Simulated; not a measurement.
## Single-point calculation, with input and output: CmPd3 (part 1 of 2)

The run: single-point calculation of CmPd3 (Pm-3m, 8 atoms in the cell). Method and program: DFT, PBE, plane waves, PAW, spin-polarised.

The structure was built on a prototype by a generator; it need not be a known phase. Figures and captions count atoms from 1; the log counts them from 0 in places.

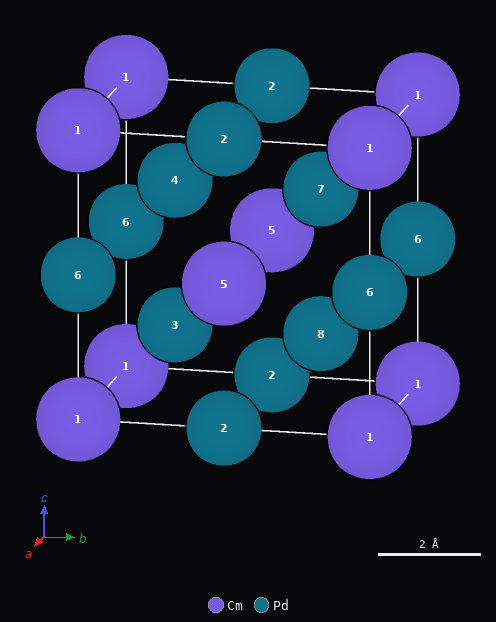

Fig. 1: The structure (spheres-only view of the reduced cell, seen slightly off an axis; atoms are numbered from 1 in the order of the input).

Input:
```yaml
crystal:
  lattice:
    - [4.1663820143, 0.0, 0.0]
    - [0.0, 4.1663820144, 4.1663820143]
    - [0.0, 1.0e-10, 8.3327640287]
  atoms:
    - { symbol: Cm, position: [0.0, 0.0, 0.0], spin: 7.0 }
    - { symbol: Pd, position: [0.0, 0.5, 0.0] }
    - { symbol: Pd, position: [0.5, 0.5, 0.75] }
    - { symbol: Pd, position: [0.5, 0.0, 0.25] }
    - { symbol: Cm, position: [0.0, 0.0, 0.5], spin: -7.0 }
    - { symbol: Pd, position: [0.0, 0.5, 0.5] }
    - { symbol: Pd, position: [0.5, 0.5, 0.25] }
    - { symbol: Pd, position: [0.5, 0.0, 0.75] }
basis:
  ecutwfc: 420
  ecutrho_ratio: 4
kpoints:
  mp_grid: { grid: [8, 8, 4] }
hamiltonian:
  xc: pbe
scf:
  occupations: { method: gaussian, width: 0.05 }
  n_extra_bands: 4
output:
  forces: true
  stress: true
  write_density: true
  write_potential: true
  elf: true
  volumetric_format: npy
magnetization:
  spin_polarized: true
```

Hardware: 2 threads of an Arm (aarch64) CPU, shared host.

Launch command:
```bash
dft run input.yaml --threads 2 --pin off --max-ram 2662MiB --backend cpu --events-out ev --progress --plain --runs-dir out
```

The program's output:
```
scf.n_extra_bands = 4 over 72 filled bands (N_el = 144.0): the run solves 76 bands
Engine: dft, aarch64-unknown-linux-gnu
Pseudopotentials: kind: paw
Pseudopotential: Cm, paw, valence charge 18, recommended cutoff 420 eV (normal), Cm.paw
Pseudopotential: Pd, paw, valence charge 18, recommended cutoff 420 eV (normal), Pd.paw
Functional definition: PBE
  parameter kappa = 0.804
  parameter beta = 0.06672455060314922
  exchange = pbe_x(kappa = kappa, mu = beta*pi^2/3)
  correlation = pbe_c(beta = beta)
Crystal: 8 atoms, lattice volume = 144.646 Å³
Basis set: ecut = 420 eV, 2737 PW (Γ), exchange–correlation on 60×80×120 points (8 copies of the dense FFT grid, shifted against one another)
Bands: 76, of which v1, the nominal top of the filled ones, is band 72 counted from 1 (71 counted from 0)
Symmetry: 16 space group operations
Space group: P4/mmm (ITA 123), of the structure as read, at distance tolerance 5.2e-5 Å
Magnetic group: BNS 123.349 (UNI 1009), of the structure as read, at distance tolerance 5.2e-5 Å
k-points: 45 of 256
Non-local potential: Cm, projectors of the file, l = 0: 3, l = 1: 2, l = 2: 2, l = 3: 3
Non-local potential: Pd, projectors of the file, l = 0: 2, l = 1: 2, l = 2: 2, l = 3: 1
PAW form: soft (Blöchl's): semilocal exchange-correlation on the pseudo side does not see the compensation charge
PAW one-centre angular grid: Cm, 590 points (default); XC on 64 Gauss nodes
PAW one-centre angular grid: Pd, 590 points (default); XC on 64 Gauss nodes
Initial density: superposition of atomic densities (chi_scale 0.1, normalization cell, long waves kept (reshape's long-wave potential 0.00 eV rms))
Starting moments: Σ|m| = 14 μB on 2 of 8 sites
Starting magnetic order: antiferromagnet; a translation exchanges its spin sublattices: spin-degenerate at every k-point
Initial wavefunctions: pseudopotential atomic-orbital guess
Functional: x = pbe(κ = 0.804, μ = 0.2195149727645171), c = pbe(β = 0.06672455060314922)
SCF iter   1: F=—  HF=-74126.811887 eV  |F-HF|=—  |Δ(HF+E_count)|=         —  Δρ=2.51e-1 (↑2.51e-1 ↓2.51e-1)  dr2=5.68e2  dr2_m=1.30e1  M=0.000 μB ∫|m|=9.355 μB  β_m=0.30  ethr=3.10e-3  ⟨swp⟩=4.3  Hψ=11327  notcnv=0
Mixer restart at iter 1: flushing history
preconditioner: auto → Kerker (q_TF=auto, 2.726 Å⁻¹)  [metal: Δε(μ)=0.011 eV  Ē_g=1.965 eV  σ=0.050 eV  W_gap=0.12  n_scr=46 (ndim 8)  ℏωp=13.8 eV  f_vac=0.000  D(μ)=7.17/eV (n_scr^D=62)]
spin=Collinear: Kerker preconditioning applied to the charge; magnetization (m = ρ↑ − ρ↓) channel mixes plain (no charge-response kernel on spin).
SCF iter   2: F=—  HF=-74228.938627 eV  |F-HF|=—  |Δ(HF+E_count)|=    1.02e2  Δρ=3.54e-2 (↑3.54e-2 ↓3.54e-2)  dr2=8.97e0  dr2_m=1.76e-2  M=0.000 μB ∫|m|=12.953 μB  β_m=0.30  ethr=3.10e-3  ⟨swp⟩=4.7  Hψ=10217  notcnv=0  defer=2
SCF iter   3: F=—  HF=-74227.606825 eV  |F-HF|=—  |Δ(HF+E_count)|=    1.33e0  Δρ=2.43e-2 (↑2.43e-2 ↓2.43e-2)  dr2=2.76e0  dr2_m=8.82e-2  M=0.000 μB ∫|m|=13.197 μB  β_m=0.51  ethr=3.10e-3  ⟨swp⟩=2.3  Hψ=6397  notcnv=0  defer=2
SCF iter   4: F=—  HF=-74228.865041 eV  |F-HF|=—  |Δ(HF+E_count)|=    1.26e0  Δρ=2.13e-2 (↑2.13e-2 ↓2.13e-2)  dr2=1.15e0  dr2_m=2.96e-1  M=0.000 μB ∫|m|=13.786 μB  β_m=0.75  ethr=1.91e-3  ⟨swp⟩=4.0  Hψ=7034  notcnv=0  defer=5
SCF iter   5: F=—  HF=-74231.924273 eV  |F-HF|=—  |Δ(HF+E_count)|=    3.06e0  Δρ=1.31e-2 (↑1.31e-2 ↓1.31e-2)  dr2=1.28e0  dr2_m=4.17e-2  M=0.000 μB ∫|m|=13.993 μB  β_m=0.74  ethr=7.98e-4  ⟨swp⟩=3.8  Hψ=5901  notcnv=0  defer=4
SCF iter   6: F=—  HF=-74232.021419 eV  |F-HF|=—  |Δ(HF+E_count)|=   9.71e-2  Δρ=6.45e-3 (↑6.45e-3 ↓6.45e-3)  dr2=3.44e-1  dr2_m=1.39e-2  M=0.000 μB ∫|m|=13.963 μB  β_m=0.68  ethr=7.98e-4  ⟨swp⟩=4.3  Hψ=6072  notcnv=0  defer=10
SCF iter   7: F=—  HF=-74231.976741 eV  |F-HF|=—  |Δ(HF+E_count)|=   4.47e-2  Δρ=3.63e-3 (↑3.63e-3 ↓3.63e-3)  dr2=6.83e-2  dr2_m=1.00e-2  M=0.000 μB ∫|m|=13.934 μB  β_m=0.84  ethr=2.39e-4  ⟨swp⟩=4.5  Hψ=5310  notcnv=0  defer=13
SCF iter   8: F=—  HF=-74231.975166 eV  |F-HF|=—  |Δ(HF+E_count)|=   1.57e-3  Δρ=3.31e-3 (↑3.31e-3 ↓3.31e-3)  dr2=5.00e-2  dr2_m=6.69e-3  M=0.000 μB ∫|m|=13.903 μB  β_m=0.78  ethr=4.74e-5  ⟨swp⟩=5.6  Hψ=8490  notcnv=0  defer=14
SCF iter   9: F=—  HF=-74231.990652 eV  |F-HF|=—  |Δ(HF+E_count)|=   1.55e-2  Δρ=1.12e-3 (↑1.12e-3 ↓1.12e-3)  dr2=5.18e-3  dr2_m=8.32e-4  M=0.000 μB ∫|m|=13.912 μB  β_m=0.89  ethr=3.47e-5  ⟨swp⟩=3.2  Hψ=6564  notcnv=0  defer=10
SCF iter  10: F=—  HF=-74231.993250 eV  |F-HF|=—  |Δ(HF+E_count)|=   2.60e-3  Δρ=2.33e-4 (↑2.33e-4 ↓2.33e-4)  dr2=1.48e-4  dr2_m=4.47e-5  M=0.000 μB ∫|m|=13.914 μB  β_m=0.94  ethr=3.59e-6  ⟨swp⟩=2.8  Hψ=6782  notcnv=0  defer=10
SCF iter  11: F=—  HF=-74231.993373 eV  |F-HF|=—  |Δ(HF+E_count)|=   1.23e-4  Δρ=2.70e-5 (↑2.70e-5 ↓2.70e-5)  dr2=2.32e-6  dr2_m=3.30e-7  M=0.000 μB ∫|m|=13.915 μB  β_m=0.97  ethr=1.03e-7  ⟨swp⟩=2.2  Hψ=6547  notcnv=0  defer=12
SCF iter  12: F=—  HF=-74231.993374 eV  |F-HF|=—  |Δ(HF+E_count)|=   8.18e-7  Δρ=5.08e-6 (↑5.08e-6 ↓5.08e-6)  dr2=1.16e-7  dr2_m=1.17e-8  M=0.000 μB ∫|m|=13.915 μB  β_m=0.99  ethr=1.61e-9  ⟨swp⟩=2.0  Hψ=6388  notcnv=0  defer=10
SCF iter  13: F=-74231.993373 eV  HF=-74231.993374 eV  |F-HF|=2.67e-8  |Δ(HF+E_count)|=   1.03e-8  Δρ=2.24e-6 (↑2.24e-6 ↓2.24e-6)  dr2=3.20e-8  dr2_m=1.40e-9  M=0.000 μB ∫|m|=13.915 μB  ethr=6.94e-11  ⟨swp⟩=9.0  Hψ=23518  notcnv=0
SCF 1 converged in 13 iterations: F = -74231.993373 eV  dr2 = 3.20e-8
  greatest PAW one-centre occupation: 0.999 electrons in one spin orbital (limit 2), on the Pd atom at site 5 (counted from 0), in its partial waves of l = 0
```

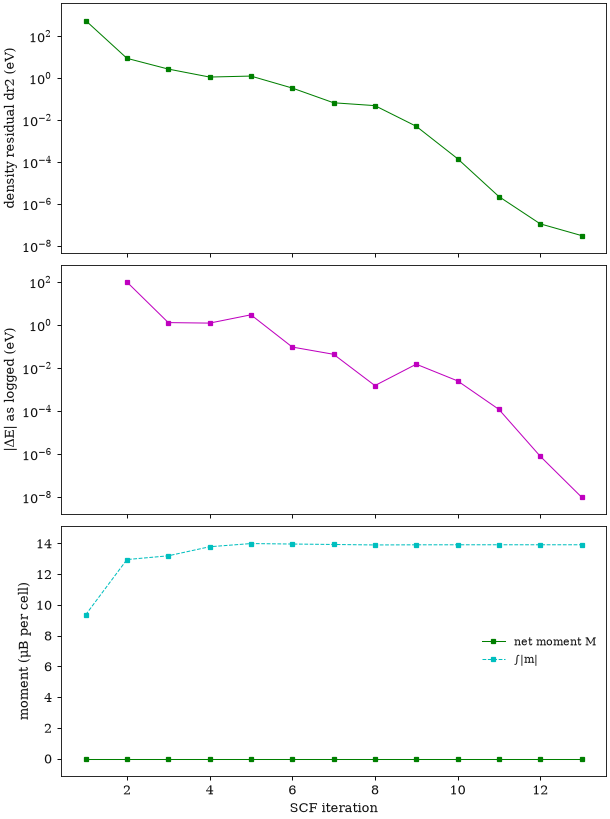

Fig. 2: Convergence of the self-consistent field: density residual dr2, size of the energy change and magnetic moment against the SCF iteration. The residual falls almost steadily, with no more than small rises. The net moment stays at 0.0 μB per cell.

```
SCF converged after 13 iterations
Magnetization: 0.0000 μB (72.0000 up, 72.0000 down)
Absolute magnetization: 13.9213 μB (∫|ρ↑−ρ↓|, with the PAW one-centre terms)
Spin contamination: 7.0280 ħ² per cell (⟨S²⟩ above its minimum at these occupations)
Per-site moments (μB) at R_I (Å): [(6.6616196616103105, 1.2152567523289357), (-1.0346038170470262e-16, 1.2152567523289355), (-8.179955402789593e-18, 1.2152567523289355), (2.2383405545913027e-17, 1.2152567523289357), (-6.6616196616103105, 1.2152567523289357), (4.5432856266986255e-17, 1.2152567523289357), (8.179955402789759e-18, 1.2152567523289357), (-4.5508557571060837e-17, 1.2152567523289357)]
Free energy (F): -74231.993373 eV
Harris-Foulkes:  -74231.993374 eV  (|F-HF|=2.67e-8)
Internal energy: -74231.989611 eV  (E = F + TS)
E sigma→0 (E₀):  -74231.991492 eV
Entropy (-TS):   -0.003762 eV (-0.470 meV/atom)
Fermi energy:    18.118742 eV
--- Per-component energies (eV) ---
  E_band       = -773.669468
  E_kinetic    = 3810.685767
  E_local      = -14522.266911  (includes V_loc(G=0)·N_el)
  E_nonlocal   = 2865.874402
  E_hartree    = 5835.431207
  E_xc         = -1368.342972
  E_vxc        = -1659.700135  (∫ρ·V_xc dr)
  E_paw        = -50316.987928  (= ΣΔE_a)
  E_vpaw       = -2939.130512  (= ΣTr[D̂ρ^β])
  E_aug_tail   = 0.001418  (compensation charges beyond the density's cutoff)
  E_ewald      = -20536.384594
  E_smearing   = -0.003762  (= −TS)
  E_closure    = -0.000000  (closes the sum)
  Σ components = -74231.993373   (vs F -74231.993373, Δ=0.00e0)
--- Forces (eV/Å), atoms counted from 1 ---
  atom   1  Cm     0.00000000     0.00000000     0.00000000
  atom   2  Pd    -0.00000000     0.00000000     0.00000000
  atom   3  Pd     0.00000000     0.00000000    -0.00000000
  atom   4  Pd     0.00000000     0.00000000     0.00000000
  atom   5  Cm    -0.00000000     0.00000000     0.00000000
  atom   6  Pd    -0.00000000     0.00000000     0.00000000
  atom   7  Pd     0.00000000    -0.00000000     0.00000000
  atom   8  Pd     0.00000000    -0.00000000    -0.00000000
  max |Σ_I F_I| component: 4.04e-28 eV/Å
--- Stress (GPa, compression-positive) ---
       -0.039591      -0.000000       0.000000
       -0.000000       0.019493       0.000000
        0.000000       0.000000       0.019493
  P = ⅓ Tr σ = -0.0002 GPa (-0.002 kbar)
--- Band table (eV; the first three rows and the last of 90) ---
  k-point 0 ↑: bands = ["-65.5532", "-65.5398", "-65.5398", "-65.5371", "-65.5328", "-65.5309", "-32.5461", "-31.3871", "-31.3687", "-31.3668", "-31.3668", "-31.3353", "-31.3353", "-31.3336", "-31.3336", "-31.3256", "-31.3223", "-31.3223", "-31.2777", "-31.2377", "-31.1796", "-31.1573", "-31.1573", "-31.1561", "-31.1266", "-28.8082", "-2.6273", "-2.6273", "-2.5583", "0.0005", "0.0005", "0.0853", "12.0251", "13.6985", "13.7000", "14.0962", "14.1970", "14.1981", "14.1981", "14.9064", "14.9064", "15.0406", "15.1724", "15.6376", "15.7391", "15.7436", "15.7683", "15.7683", "15.8600", "15.8600", "15.9311", "16.0317", "16.0317", "16.0788", "16.0788", "16.0950", "16.2974", "16.4410", "16.5068", "16.5068", "16.5384", "16.8413", "16.8413", "16.9869", "17.1203", "17.2516", "17.2588", "17.4306", "17.7014", "18.1334", "18.1336", "18.1336", "19.9277", "19.9277", "20.0681", "20.0681"]
  k-point 1 ↑: bands = ["-65.5517", "-65.5432", "-65.5388", "-65.5347", "-65.5338", "-65.5313", "-32.5479", "-31.3819", "-31.3643", "-31.3634", "-31.3577", "-31.3408", "-31.3359", "-31.3350", "-31.3339", "-31.3270", "-31.3269", "-31.3191", "-31.2859", "-31.2262", "-31.1756", "-31.1695", "-31.1591", "-31.1542", "-31.1327", "-28.8069", "-2.6425", "-2.6265", "-2.5587", "-0.0268", "-0.0028", "0.0844", "12.4428", "13.9091", "13.9330", "14.2417", "14.3382", "14.3537", "14.4359", "14.6352", "14.7900", "14.9345", "15.0667", "15.2287", "15.3592", "15.5081", "15.6916", "15.7644", "15.7866", "15.9154", "15.9308", "16.0664", "16.0926", "16.1658", "16.1935", "16.3353", "16.4313", "16.4633", "16.4698", "16.5857", "16.6391", "16.7320", "16.8282", "17.0345", "17.1796", "17.2796", "17.2887", "17.4930", "17.7154", "17.7571", "17.8128", "18.0267", "19.9086", "19.9978", "20.0358", "20.1051"]
```

Time and hardware: the run behind this (8 atoms in its input) needed 49 s (wall time) on 2 threads (processor not recorded). The program was a development build.
